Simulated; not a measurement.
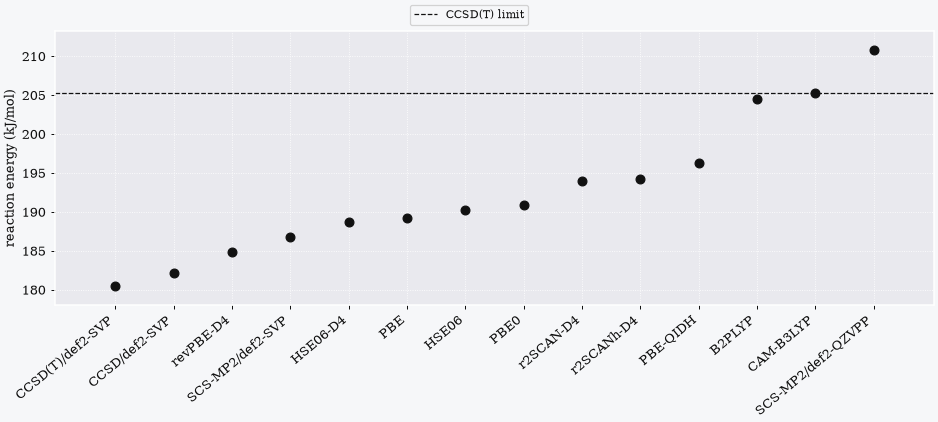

Electronic reaction energy of CH₃FOSi (CO[Si]F) [singlet] + C₂H₅FO (CC(O)F) → C₂H₆OSi (CO[Si]C) [singlet] + CH₂F₂O (OC(F)F) (SMILES in brackets) at several levels (functionals in def2-TZVPP unless a basis is named), isolated molecules at PBE0-D4 triple-zeta geometries, minima by their frequencies, no zero-point or thermal terms. The line is frozen-core CCSD(T) at the basis limit (MP2 extrapolated from triple and quadruple zeta, plus CCSD(T) less MP2 in a smaller set). PBE-QIDH and B2PLYP hold a correlation term that converges slowly with the basis, so part of the distance to the limit is basis error. No dispersion term is added to PBE, HSE06, PBE0, PBE-QIDH, B2PLYP and CAM-B3LYP. The distance of CCSD(T)/def2-SVP, CCSD/def2-SVP, SCS-MP2/def2-SVP and SCS-MP2/def2-QZVPP to the limit includes basis error. The limit lies 7.4 kJ/mol from CCSD(T)/def2-TZVPP, so the line itself is uncertain by a part of that.

> What range do the values span, the line included?

From 180.4 kJ/mol (CCSD(T)/def2-SVP) to 210.8 kJ/mol (SCS-MP2/def2-QZVPP).

> What do zero-point energy and temperature add?

Zero-point change −6.5 kJ/mol; at 298.15 K and 1 bar the CCSD(T) limit plus thermal terms gives an enthalpy of reaction of 199.7 and a free energy of 196.8 kJ/mol (harmonic PBE0-D4 modes, ideal gas).

Note: one conformer of each flexible molecule.
